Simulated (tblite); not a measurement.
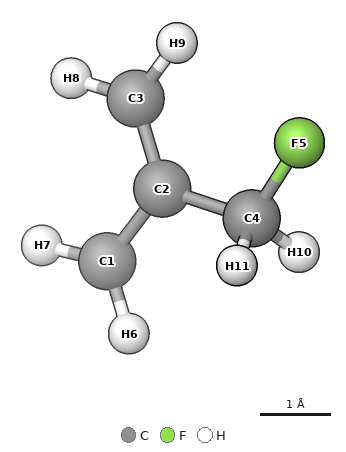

C4H6F (multiplicity 2), before the relaxation. The picture is a ball-and-stick view, seen at a tilt.

The calculation used GFN2-xTB geometry optimisation, gas phase (tblite 0.8.0).

```xyz
11

C    -0.8835    1.0556   -0.6286
C    -0.1902   -0.0371   -0.0253
C    -0.8387   -1.1501    0.3631
C     1.3018    0.1309    0.1621
F     1.8651   -0.9735    0.7630
H    -0.3650    1.9519   -0.9348
H    -1.9621    1.0115   -0.7960
H    -1.9125   -1.2526    0.2265
H    -0.3198   -1.9832    0.8225
H     1.5144    0.9819    0.8172
H     1.7959    0.2673   -0.7957
```

Question: What does the optimiser find from here?

Answer: The atom that moves furthest after the best rigid fit is C2 (0.035 Å). Largest moves by element: C 0.035 Å, H 0.034 Å, F 0.026 Å. Near-neighbour distances that change, for instance: C1–C2 1.428 → 1.378 Å, C2–C3 1.345 → 1.373 Å, C1–H7 1.092 → 1.074 Å, C4–F5 1.378 → 1.370 Å. Among the angles between lasting bonds that change: C3–C2–C4 122.1° → 119.9°. The energy falls by 6.96 kJ/mol in 17 geometry steps.

The structure at the end:

```xyz
11

C    -0.8686    1.0488   -0.6215
C    -0.2109   -0.0103   -0.0342
C    -0.8463   -1.1596    0.3663
C     1.2812    0.1336    0.1625
F     1.8418   -0.9689    0.7522
H    -0.3455    1.9366   -0.9260
H    -1.9284    1.0102   -0.7903
H    -1.9062   -1.2726    0.2314
H    -0.3046   -1.9681    0.8204
H     1.5057    0.9861    0.8139
H     1.7872    0.2669   -0.8007
```

Cost: the GFN2-xTB geometry optimisation behind this (11 atoms in its input) took 0.08 s of wall time on one thread of Arm Neoverse V2, with a peak memory of 0.18 GiB. The host was shared with other jobs, which can slow a run.
